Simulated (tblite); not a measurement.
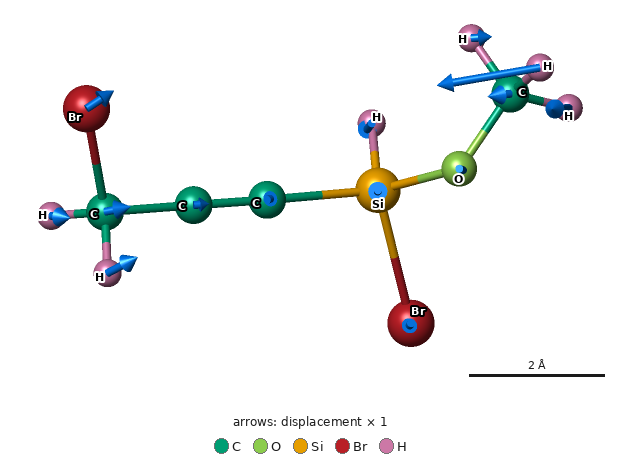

This is a relaxation of C4H6Br2OSi. The starting structure is drawn; blue arrows show the displacements, at their true length. The two geometries are superimposed by the best rigid fit.

A ball-and-stick model, seen from a free direction.

All numbers below come from GFN2-xTB geometry optimisation, gas phase in tblite. 

Q: What did the optimiser do to the structure, and how much energy did it gain?

A: The largest move after the best rigid fit is that of an H atom, 1.57 Å. Largest moves by element: H 1.57 Å, O 0.79 Å, Br 0.50 Å, Si 0.50 Å, C 0.42 Å. Near-neighbour distances that change, for instance: O–Si 1.698 → 1.609 Å, Br–Si 2.255 → 2.202 Å, C–C 1.472 → 1.434 Å, Br–C 1.949 → 1.981 Å. Among the angles between lasting bonds that change: C–O–Si 115.5° → 129.8°, O–Si–Br 107.2° → 100.9°, C–C–H 105.6° → 111.5°. Among other motions, groups turn about C–O by about 100°, O–Si by about 65°. After 157 geometry steps the energy has fallen by 9.71 kcal/mol.

Cost: the GFN2-xTB geometry optimisation behind this (14 atoms in its input) took 2.4 s on one thread of Arm Neoverse N1, with a peak memory of 0.18 GiB. The host was shared, so the time is rough.
